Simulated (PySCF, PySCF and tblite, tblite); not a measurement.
**C6H14O: conformers and averaged spectra**

Aim: find the conformers of C6H14O (`CCOC(C)(C)C`), weigh them, and average their properties.

Computed with tblite 0.8.0 (tight binding) and PySCF 2.14.0 (DFT, with response routines of our own); each step states its level. Atoms count from 0 throughout.

### Step 1. The molecule as given

21 atoms, charge 0, multiplicity 1; geometry from: MMFF94s geometry.

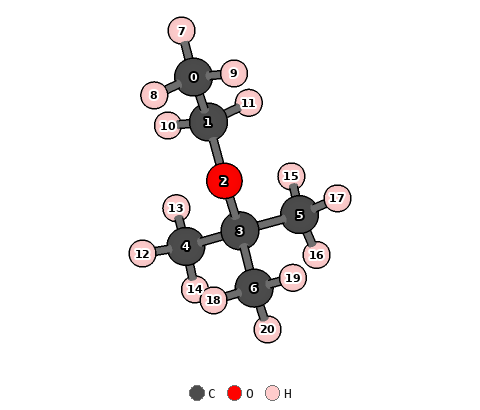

The starting geometry (carbon dark grey, oxygen red, hydrogen pink), atoms numbered.

### Step 2. GFN2-xTB relaxation, conformer 1

What the job is given:

```
{"job": {"xc": "GFN2-xTB", "basis": "xTB", "kind": "relax"}, "charge": 0, "multiplicity": 1}
C      2.894100     0.338400    -0.290800
C      1.543000    -0.370500    -0.270000
O      0.551700     0.582900     0.044600
C     -0.812300     0.123600     0.110200
C     -1.289800    -0.455100    -1.215000
C     -0.993400    -0.912800     1.239600
C     -1.646500     1.363600     0.448400
H      3.702600    -0.351300    -0.514200
H      2.885300     1.133300    -1.041500
H      3.085500     0.815700     0.679600
H      1.361500    -0.832000    -1.239200
H      1.573300    -1.157800     0.507800
H     -1.073600     0.241900    -2.031300
H     -0.781400    -1.397100    -1.463800
H     -2.369400    -0.642300    -1.210600
H     -0.487500    -1.854600     1.019400
H     -2.045000    -1.136400     1.416700
H     -0.555500    -0.550400     2.178900
H     -1.524800     2.133300    -0.312900
H     -1.310200     1.812800     1.401000
H     -2.716500     1.131500     0.542600
```

Run with:

```bash
> OMP_NUM_THREADS=1 python ens_run.py task.json out
```

This one command runs the whole study; its stages follow in the order run.

The program printed:

```text
step      E/eV     max force
  0    -654.51292    0.756
  1    -654.54554    0.272
  2    -654.55197    0.144
  3    -654.55684    0.166
  4    -654.56025    0.130
  5    -654.56248    0.122
  6    -654.56404    0.080
  7    -654.56521    0.071
  8    -654.56593    0.048
  9    -654.56633    0.036
 10    -654.56633    0.036
 11    -654.56648    0.028
 12    -654.56685    0.037
 13    -654.56697    0.041
 14    -654.56734    0.043
 15    -654.56758    0.047
 16    -654.56786    0.038
 17    -654.56810    0.039
 18    -654.56838    0.056
 19    -654.56864    0.050
 20    -654.56888    0.031
 21    -654.56909    0.040
 22    -654.56931    0.038
 23    -654.56955    0.041
 24    -654.56977    0.031
 25    -654.56992    0.027
 26    -654.57001    0.021
 27    -654.57008    0.019
 28    -654.57013    0.014
 29    -654.57017    0.015
 30    -654.57021    0.014
 31    -654.57025    0.012
 32    -654.57027    0.007
 33    -654.57028    0.005
 34    -654.57028    0.005
 35    -654.57029    0.006
 36    -654.57030    0.008
 37    -654.57031    0.008
 38    -654.57032    0.007
 39    -654.57033    0.005
 40    -654.57034    0.007
 41    -654.57034    0.006
 42    -654.57035    0.004
```

The energy fell by 0.057 eV, and the atoms moved 0.04 Å (root mean square).

**GFN2-xTB relaxation, conformer 2**

What the job is given:

```
{"job": {"xc": "GFN2-xTB", "basis": "xTB", "kind": "relax"}, "charge": 0, "multiplicity": 1}
C      2.218800    -0.747000     0.671500
C      0.846300    -1.389900     0.830700
O     -0.205700    -0.474100     1.020600
C     -0.685700     0.321600    -0.095600
C      0.113100     1.615900    -0.188700
C     -0.707200    -0.433400    -1.428400
C     -2.132300     0.678700     0.281900
H      2.355600     0.075000     1.394100
H      3.010900    -1.485200     0.815800
H      2.324500    -0.332700    -0.328200
H      0.635300    -2.100600     0.028800
H      0.875400    -1.995600     1.760100
H     -0.371700     2.326100    -0.871100
H      0.219100     2.096400     0.781300
H      1.123400     1.457000    -0.567800
H     -1.237300    -1.385100    -1.324300
H      0.312100    -0.657800    -1.769300
H     -1.190300     0.155400    -2.207300
H     -2.607600     1.305800    -0.470800
H     -2.164200     1.210000     1.249400
H     -2.741300    -0.223500     0.417000
```

The program printed:

```text
step      E/eV     max force
  0    -654.44981    0.819
  1    -654.48629    0.295
  2    -654.49452    0.269
  3    -654.50404    0.208
  4    -654.50931    0.174
  5    -654.51245    0.103
  6    -654.51411    0.077
  7    -654.51523    0.073
  8    -654.51589    0.050
  9    -654.51626    0.036
 10    -654.51626    0.036
 11    -654.51639    0.032
 12    -654.51667    0.025
 13    -654.51676    0.028
 14    -654.51707    0.032
 15    -654.51727    0.034
 16    -654.51751    0.037
 17    -654.51768    0.035
 18    -654.51787    0.035
 19    -654.51805    0.031
 20    -654.51822    0.033
 21    -654.51835    0.027
 22    -654.51844    0.023
 23    -654.51851    0.020
 24    -654.51858    0.021
 25    -654.51865    0.022
 26    -654.51870    0.021
 27    -654.51874    0.013
 28    -654.51877    0.011
 29    -654.51879    0.010
 30    -654.51881    0.015
 31    -654.51884    0.015
 32    -654.51886    0.010
 33    -654.51888    0.008
 34    -654.51889    0.009
 35    -654.51891    0.011
 36    -654.51892    0.012
 37    -654.51894    0.010
 38    -654.51895    0.009
 39    -654.51896    0.008
 40    -654.51897    0.008
 41    -654.51897    0.006
 42    -654.51898    0.005
 43    -654.51899    0.005
 44    -654.51899    0.004
 45    -654.51899    0.005
 46    -654.51900    0.004
 47    -654.51900    0.004
 48    -654.51900    0.004
 49    -654.51901    0.004
```

Gain 0.069 eV; displacement 0.04 Å root mean square.

### Step 3. DFT optimisation, start 1: PBE0-D3(BJ)/def2-SVP

What the job is given:

```
{"job": {"kind": "geom", "xc": "PBE0", "basis": "def2-SVP", "d3": "d3bj", "grid": 1, "maxiter": 40}, "charge": 0, "multiplicity": 1}
C      2.873879     0.378302    -0.279297
C      1.548941    -0.371266    -0.259658
O      0.537552     0.564937     0.038907
C     -0.638856     0.105152     0.700256
C     -1.402629    -0.927568    -0.140317
C     -0.327459    -0.475402     2.086802
C     -1.488359     1.371241     0.853494
H      3.686792    -0.306629    -0.505272
H      2.843638     1.161032    -1.032184
H      3.051106     0.839278     0.688429
H      1.374729    -0.838421    -1.239657
H      1.585489    -1.165449     0.499854
H     -1.534975    -0.554925    -1.153383
H     -0.871493    -1.875793    -0.181063
H     -2.380499    -1.104069     0.299013
H      0.185689    -1.431267     2.009433
H     -1.253370    -0.629661     2.633996
H      0.299208     0.216217     2.645173
H     -1.694917     1.792608    -0.126275
H     -0.942000     2.109247     1.434035
H     -2.426378     1.145378     1.352246
```

The program printed:

```text
step      E/eV     max force
  0     -8481.83419   0.8417
  1     -8481.90263   0.2149
  2     -8481.90690   0.2348
  3     -8481.89794   0.4184
  4     -8481.91192   0.0558
  5     -8481.91417   0.0727
  6     -8481.91460   0.1035
  7     -8481.91585   0.0749
  8     -8481.91600   0.0387
  9     -8481.91645   0.0212
```

Wall time 2 min (1 thread of Arm Neoverse V2, shared host); peak memory 0.7 GiB.

Gain 0.082 eV; displacement 0.18 Å root mean square.

### Step 4. DFT optimisation, start 2: PBE0-D3(BJ)/def2-SVP

What the job is given:

```
{"job": {"kind": "geom", "xc": "PBE0", "basis": "def2-SVP", "d3": "d3bj", "grid": 1, "maxiter": 40}, "charge": 0, "multiplicity": 1}
C      2.229048    -0.753849     0.672625
C      0.842541    -1.375310     0.846424
O     -0.219410    -0.465360     1.006062
C     -0.690903     0.322529    -0.091473
C      0.110993     1.627152    -0.217859
C     -0.692580    -0.425359    -1.427478
C     -2.134796     0.661906     0.301866
H      2.371843     0.043753     1.396974
H      2.985852    -1.517224     0.836866
H      2.365308    -0.349986    -0.327358
H      0.645880    -2.077874     0.025818
H      0.825121    -1.941474     1.783458
H     -0.408974     2.317609    -0.877020
H      0.211403     2.086751     0.762001
H      1.103240     1.450023    -0.621668
H     -1.231610    -1.366010    -1.336618
H      0.318130    -0.627600    -1.774097
H     -1.190681     0.186611    -2.174651
H     -2.596683     1.302122    -0.444228
H     -2.137375     1.170280     1.261752
H     -2.715268    -0.251748     0.398131
```

The program printed:

```text
step      E/eV     max force
  0     -8481.75002   0.8298
  1     -8481.79836   0.2793
  2     -8481.80201   0.1430
  3     -8481.80363   0.0731
  4     -8481.80407   0.0437
  5     -8481.80420   0.0228
```

It took 72 s on 1 thread of Arm Neoverse V2, shared host; peak memory 0.71 GiB.

The energy fell by 0.054 eV, and the atoms moved 0.05 Å (root mean square).

### Step 5. Shieldings, conformer 1: WP04/pcSseg-1 in chloroform

What the job is given:

```
{"job": {"xc": "WP04", "basis": "pcSseg-1", "solvent": "chloroform", "kind": "nmr", "pop": true}, "charge": 0, "multiplicity": 1}
C      2.856753     0.363383    -0.421466
C      1.567753    -0.374012    -0.136310
O      0.606966     0.570607     0.242122
C     -0.636494     0.113241     0.761374
C     -1.306675    -0.884144    -0.182731
C     -0.441137    -0.502574     2.147612
C     -1.475683     1.379877     0.865465
H      3.641172    -0.332099    -0.755288
H      2.699039     1.116881    -1.208213
H      3.209263     0.884485     0.481373
H      1.247621    -0.931821    -1.039039
H      1.733036    -1.127040     0.659988
H     -1.385127    -0.459027    -1.194483
H     -0.750076    -1.831493    -0.245876
H     -2.320294    -1.120596     0.171729
H      0.155811    -1.425505     2.105993
H     -1.410814    -0.758776     2.599206
H      0.072563     0.211981     2.807409
H     -1.607404     1.826782    -0.130655
H     -0.964142     2.115679     1.502723
H     -2.466044     1.167115     1.293595
```

The program printed:

```text
coarse grid: 16288 points
cycle   1  E = -319.7782920678  dE =  3.879e-01  |g| = 1.030e+00  |ddm| = 3.809e+00
cycle   2  E = -319.5195773284  dE =  2.587e-01  |g| = 1.517e+00  |ddm| = 2.353e+00
cycle   3  E = -319.9908237957  dE = -4.712e-01  |g| = 2.221e-01  |ddm| = 1.781e+00
cycle   4  E = -319.9997016283  dE = -8.878e-03  |g| = 5.549e-02  |ddm| = 1.772e-01
cycle   5  E = -320.0004103966  dE = -7.088e-04  |g| = 5.912e-03  |ddm| = 4.396e-02
cycle   6  E = -320.0004167457  dE = -6.349e-06  |g| = 2.490e-03  |ddm| = 7.135e-03
final grid: 153664 points
cycle   7  E = -320.0817393812  dE = -9.186e-05  |g| = 1.395e-02  |ddm| = 4.613e-02
cycle   8  E = -320.0816931965  dE =  4.618e-05  |g| = 2.064e-02  |ddm| = 2.415e-02
cycle   9  E = -320.0817826739  dE = -8.948e-05  |g| = 2.236e-03  |ddm| = 1.430e-02
cycle  10  E = -320.0817836476  dE = -9.737e-07  |g| = 2.630e-04  |ddm| = 2.035e-03
cycle  11  E = -320.0817836601  dE = -1.247e-08  |g| = 1.019e-04  |ddm| = 3.340e-04
cycle  12  E = -320.0817836622  dE = -2.070e-09  |g| = 3.575e-05  |ddm| = 9.812e-05
cycle  13  E = -320.0817836624  dE = -2.856e-10  |g| = 2.512e-06  |ddm| = 2.697e-05
converged SCF energy = -320.0817836624

GIAO shielding tensors (ppm)
atom      isotropic    diamagn.    paramagn.     s11        s22        s33       span
  0 C      153.171     247.364     -94.194    139.125    149.347    171.040     31.915
  1 C      112.195     248.242    -136.047     87.275     98.288    151.022     63.747
  2 O      241.737     407.059    -165.321    199.127    228.972    297.113     97.986
  3 C       96.161     242.577    -146.416     72.582     77.529    138.371     65.790
  4 C      146.080     252.238    -106.158    127.296    140.139    170.804     43.507
  5 C      147.517     249.838    -102.321    125.257    143.190    174.103     48.846
  6 C      140.315     249.527    -109.212    122.246    127.331    171.369     49.122
  7 H       30.525      27.206       3.319     26.817     27.731     37.027     10.210
  8 H       30.316      30.703      -0.387     26.627     28.879     35.441      8.814
  9 H       30.372      29.735       0.637     26.589     29.097     35.430      8.841
 10 H       28.345      34.279      -5.933     23.062     29.247     32.726      9.663
 11 H       28.272      33.499      -5.227     23.288     29.271     32.258      8.971
 12 H       30.501      33.748      -3.247     27.759     27.874     35.869      8.110
 13 H       30.065      33.654      -3.589     26.598     29.071     34.526      7.927
 14 H       30.610      31.671      -1.061     27.404     28.448     35.977      8.573
 15 H       29.861      32.436      -2.575     26.033     29.216     34.333      8.300
 16 H       30.701      30.199       0.502     27.368     28.556     36.179      8.811
 17 H       30.676      31.354      -0.678     27.783     28.155     36.089      8.306
 18 H       30.351      32.350      -1.999     27.301     28.415     35.336      8.035
 19 H       30.318      31.475      -1.157     27.309     28.374     35.271      7.962
 20 H       30.626      30.399       0.227     27.302     28.333     36.243      8.941
```

It took 29 s on 1 thread of Arm Neoverse V2, shared host; peak memory 1.1 GiB.

In short: HOMO -8.29 eV, LUMO 0.01 eV; dipole 1.61 D.

### Step 6. Single-point energy, conformer 1: PBE0/def2-TZVP in chloroform

The job, as its differences from that of step 5:

```diff
@@ -1,2 +1,2 @@
-{"job": {"xc": "WP04", "basis": "pcSseg-1", "solvent": "chloroform", "kind": "nmr", "pop": true}, "charge": 0, "multiplicity": 1}
+{"job": {"xc": "PBE0", "basis": "def2-TZVP", "solvent": "chloroform", "kind": "sp"}, "charge": 0, "multiplicity": 1}
 C      2.856753     0.363383    -0.421466
```

The program printed:

```text
coarse grid: 16288 points
cycle   1  E = -311.9490738680  dE =  4.943e-01  |g| = 6.707e-01  |ddm| = 3.033e+00
cycle   2  E = -311.8823475158  dE =  6.673e-02  |g| = 9.101e-01  |ddm| = 1.802e+00
cycle   3  E = -312.0420061177  dE = -1.597e-01  |g| = 1.203e-01  |ddm| = 1.331e+00
cycle   4  E = -312.0445078631  dE = -2.502e-03  |g| = 3.646e-02  |ddm| = 1.015e-01
cycle   5  E = -312.0447878003  dE = -2.799e-04  |g| = 3.390e-03  |ddm| = 3.003e-02
cycle   6  E = -312.0447897409  dE = -1.941e-06  |g| = 1.034e-03  |ddm| = 4.358e-03
final grid: 153664 points
cycle   7  E = -312.0317283207  dE = -1.244e-04  |g| = 1.263e-02  |ddm| = 1.143e-01
cycle   8  E = -312.0317059427  dE =  2.238e-05  |g| = 1.675e-02  |ddm| = 2.025e-02
cycle   9  E = -312.0317617945  dE = -5.585e-05  |g| = 1.855e-03  |ddm| = 1.077e-02
cycle  10  E = -312.0317624287  dE = -6.342e-07  |g| = 3.608e-04  |ddm| = 2.262e-03
cycle  11  E = -312.0317624569  dE = -2.822e-08  |g| = 8.340e-05  |ddm| = 5.893e-04
cycle  12  E = -312.0317624583  dE = -1.372e-09  |g| = 3.585e-05  |ddm| = 1.047e-04
cycle  13  E = -312.0317624586  dE = -2.823e-10  |g| = 3.394e-06  |ddm| = 3.057e-05
converged SCF energy = -312.0317624586
```

It took 30 s on 1 thread of Arm Neoverse V2, shared host; peak memory 1.2 GiB.

In short: HOMO -7.19 eV, LUMO 1.19 eV; dipole 1.46 D.

### Step 7. Shieldings, conformer 2: WP04/pcSseg-1 in chloroform

What the job is given:

```
{"job": {"xc": "WP04", "basis": "pcSseg-1", "solvent": "chloroform", "kind": "nmr", "pop": false}, "charge": 0, "multiplicity": 1}
C      2.225836    -0.764907     0.673086
C      0.836228    -1.357405     0.839772
O     -0.204225    -0.433655     1.000164
C     -0.696684     0.337635    -0.094313
C      0.100104     1.637780    -0.225701
C     -0.688243    -0.434373    -1.410920
C     -2.132341     0.658901     0.307763
H      2.415644    -0.006212     1.447262
H      2.985233    -1.556290     0.772754
H      2.369278    -0.293400    -0.310196
H      0.627335    -2.062297     0.012728
H      0.815801    -1.958086     1.763575
H     -0.376083     2.315398    -0.952055
H      0.141666     2.146428     0.749302
H      1.130587     1.455273    -0.561672
H     -1.234938    -1.384866    -1.313651
H      0.331910    -0.652282    -1.761586
H     -1.182484     0.162179    -2.191773
H     -2.618619     1.313203    -0.431042
H     -2.139837     1.163117     1.285180
H     -2.715087    -0.269199     0.400848
```

The program printed:

```text
coarse grid: 16288 points
cycle   1  E = -319.7733787036  dE =  3.797e-01  |g| = 1.027e+00  |ddm| = 3.823e+00
cycle   2  E = -319.5273238087  dE =  2.461e-01  |g| = 1.496e+00  |ddm| = 2.363e+00
cycle   3  E = -319.9843911288  dE = -4.571e-01  |g| = 2.218e-01  |ddm| = 1.800e+00
cycle   4  E = -319.9932313933  dE = -8.840e-03  |g| = 5.649e-02  |ddm| = 1.809e-01
cycle   5  E = -319.9939519925  dE = -7.206e-04  |g| = 8.642e-03  |ddm| = 4.726e-02
cycle   6  E = -319.9939652279  dE = -1.324e-05  |g| = 3.516e-03  |ddm| = 1.037e-02
cycle   7  E = -319.9939678969  dE = -2.669e-06  |g| = 7.184e-04  |ddm| = 3.027e-03
final grid: 153664 points
cycle   8  E = -320.0761060511  dE = -1.138e-04  |g| = 1.298e-02  |ddm| = 5.364e-02
cycle   9  E = -320.0760641348  dE =  4.192e-05  |g| = 1.971e-02  |ddm| = 2.136e-02
cycle  10  E = -320.0761416979  dE = -7.756e-05  |g| = 2.177e-03  |ddm| = 1.334e-02
cycle  11  E = -320.0761425998  dE = -9.020e-07  |g| = 3.367e-04  |ddm| = 1.967e-03
cycle  12  E = -320.0761426242  dE = -2.435e-08  |g| = 6.338e-05  |ddm| = 3.677e-04
cycle  13  E = -320.0761426249  dE = -7.466e-10  |g| = 2.504e-05  |ddm| = 7.585e-05
converged SCF energy = -320.0761426249

GIAO shielding tensors (ppm)
atom      isotropic    diamagn.    paramagn.     s11        s22        s33       span
  0 C      151.274     250.678     -99.404    136.295    149.997    167.530     31.235
  1 C      109.213     245.172    -135.959     76.334     96.887    154.419     78.085
  2 O      242.595     405.971    -163.376    212.100    238.890    276.795     64.694
  3 C       95.506     243.677    -148.171     72.360     75.292    138.865     66.505
  4 C      140.652     251.484    -110.833    124.073    128.366    169.517     45.443
  5 C      147.373     252.266    -104.894    129.402    143.608    169.108     39.706
  6 C      139.328     249.236    -109.908    119.734    127.255    170.996     51.262
  7 H       30.394      31.242      -0.848     27.159     29.061     34.962      7.803
  8 H       30.673      27.636       3.036     27.020     27.618     37.381     10.361
  9 H       30.128      33.461      -3.333     26.332     30.806     33.247      6.915
 10 H       28.013      32.670      -4.657     23.771     28.057     32.213      8.442
 11 H       28.155      29.785      -1.630     22.629     27.902     33.933     11.303
 12 H       30.594      31.800      -1.206     27.117     28.418     36.246      9.129
 13 H       30.345      32.665      -2.320     27.728     28.236     35.071      7.343
 14 H       30.148      34.269      -4.121     26.380     30.167     33.896      7.516
 15 H       30.398      32.558      -2.160     27.543     27.851     35.800      8.257
 16 H       30.122      34.047      -3.924     26.486     29.478     34.403      7.918
 17 H       30.542      31.627      -1.085     27.474     28.415     35.737      8.264
 18 H       30.694      30.451       0.244     27.389     28.393     36.302      8.913
 19 H       30.303      31.265      -0.962     27.198     28.448     35.262      8.063
 20 H       30.436      31.188      -0.752     27.203     28.569     35.536      8.333
```

It took 26 s on 1 thread of Arm Neoverse V2, shared host; peak memory 1.1 GiB.

This run: HOMO -8.26 eV, LUMO 0.00 eV; dipole 1.67 D.

### Step 8. Single-point energy, conformer 2: PBE0/def2-TZVP in chloroform

The job, as its differences from that of step 7:

```diff
@@ -1,2 +1,2 @@
-{"job": {"xc": "WP04", "basis": "pcSseg-1", "solvent": "chloroform", "kind": "nmr", "pop": false}, "charge": 0, "multiplicity": 1}
+{"job": {"xc": "PBE0", "basis": "def2-TZVP", "solvent": "chloroform", "kind": "sp"}, "charge": 0, "multiplicity": 1}
 C      2.225836    -0.764907     0.673086
```

The program printed:

```text
coarse grid: 16288 points
cycle   1  E = -311.9440713884  dE =  4.870e-01  |g| = 6.693e-01  |ddm| = 3.036e+00
cycle   2  E = -311.8825105357  dE =  6.156e-02  |g| = 8.948e-01  |ddm| = 1.888e+00
cycle   3  E = -312.0362888782  dE = -1.538e-01  |g| = 1.205e-01  |ddm| = 1.430e+00
cycle   4  E = -312.0387864242  dE = -2.498e-03  |g| = 3.680e-02  |ddm| = 1.025e-01
cycle   5  E = -312.0390692941  dE = -2.829e-04  |g| = 4.965e-03  |ddm| = 3.170e-02
cycle   6  E = -312.0390736263  dE = -4.332e-06  |g| = 1.660e-03  |ddm| = 6.959e-03
final grid: 153664 points
cycle   7  E = -312.0267233424  dE = -1.474e-04  |g| = 1.381e-02  |ddm| = 1.429e-01
cycle   8  E = -312.0266923722  dE =  3.097e-05  |g| = 1.892e-02  |ddm| = 2.446e-02
cycle   9  E = -312.0267628158  dE = -7.044e-05  |g| = 1.911e-03  |ddm| = 1.206e-02
cycle  10  E = -312.0267634704  dE = -6.546e-07  |g| = 4.743e-04  |ddm| = 2.539e-03
cycle  11  E = -312.0267635194  dE = -4.903e-08  |g| = 1.126e-04  |ddm| = 8.539e-04
cycle  12  E = -312.0267635219  dE = -2.540e-09  |g| = 4.207e-05  |ddm| = 1.449e-04
cycle  13  E = -312.0267635223  dE = -3.838e-10  |g| = 4.736e-06  |ddm| = 3.686e-05
converged SCF energy = -312.0267635223
```

Run time: 30 s. Hardware: 1 thread of Arm Neoverse V2, shared host; peak memory 1.1 GiB.

In short: HOMO -7.16 eV, LUMO 1.21 eV; dipole 1.51 D.

(Part 1 of 2 ends here.)
